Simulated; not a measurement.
# The cluster Ga2Te3: reading failed and doubtful runs

Aim: try 1 input for the cluster Ga2Te3 as typed, read how each ends, and find what has to change.

Method: the settings change from run to run; program: unnamed code, Gaussian basis.

5 further runs of the same task are left out: 5 set aside as unsound or not needed. Runs told in other sessions of the task aren't counted.

### 1 The molecule

An earlier r2SCAN-D4/def2-SVP relaxation fixed the geometry. Te takes a core potential in def2 sets; no spin-orbit term is included.

5 atoms, charge 0, spin multiplicity 1.

Atoms are counted from 1 here; the program's logs count them from 0.

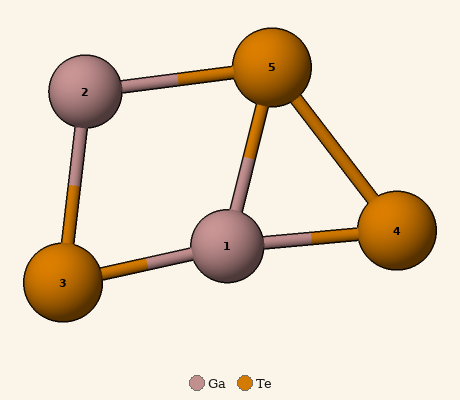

The geometry (gallium pink, tellurium orange); atoms are numbered from 1 in the order of the file.

### 2 Attempt 1

The input, in.yaml:

```yaml
crystal:
  periodic: [false, false, false]
  atoms:
    - {symbol: Ga, position_ang: [-0.567500, -0.703224, -0.008621]}
    - {symbol: Ga, position_ang: [0.072438, 2.143881, 0.035376]}
    - {symbol: Te, position_ang: [-2.282598, 0.896697, 0.027247]}
    - {symbol: Te, position_ang: [0.953355, -2.529252, -0.047128]}
    - {symbol: Te, position_ang: [1.824305, 0.191888, -0.006873]}
basis:
  gaussian: {orbitals: def2-mTZVPP}
total_charge: -1
magnetization: {spin_polarized: true, initial_magnetization: 1}
hamiltonian: {xc: {name: HF}, dispersion: d2}
scf: {omitted_lower_state_checks: [starts]}
output: {forces: true}
```

On the command line:

```bash
> dft run in.yaml --threads 4 --pin off --events-out ev --progress --plain --max-ram 4787MiB
```

Output:

```text
Error: YAML parse error: error: line 13 column 43: hamiltonian.dispersion: `d2` is not `none`, `rvv10`, `d3bj`, `d3bjatm`, `d4` or a map `{method: …, s8: …, a1: …, a2_bohr: …}` (numbers without units, a2 in bohr) or `{method: …, functional: …}`
  --> <input>:13:43
   |
11 | total_charge: -1
12 | magnetization: {spin_polarized: true, initial_magnetization: 1}
13 | hamiltonian: {xc: {name: HF}, dispersion: d2}
   |                                           ^ hamiltonian.dispersion: `d2` is not `none`, `rvv10`, `d3bj`, `d3bjatm`, `d4` or a map `{method: …, s8: …, a1: …, a2_bohr: …}` (numbers without units, a2 in bohr) or `{method: …, functional: …}`
14 | scf: {omitted_lower_state_checks: [starts]}
15 | output: {forces: true}
   |
```

Wall time 0.05 s (4 threads of AMD EPYC 7B13, shared host).

**Diagnosis.** The program refused the input. d2 isn't among the dispersion terms that the program offers. It also asks for charge -1 and multiplicity 2, another species or state than the molecule above. Its coordinates are also moved off the relaxed structure (shortest distance 2.35 Å, against 2.44 Å), and have to be restored too. Fix: name d3bj, d3bjatm, d4 or rvv10, or leave the key out, and set charge and spin to those of the species named.

### 3 How the tries ended

| attempt | level | ended | cause | time |
| --- | --- | --- | --- | --- |
| 1 | HF/def2-mTZVPP | refused | d2 isn't among the dispersion terms that the program offers | 0.05 s |

1 refused. A refusal costs next to no computing time.
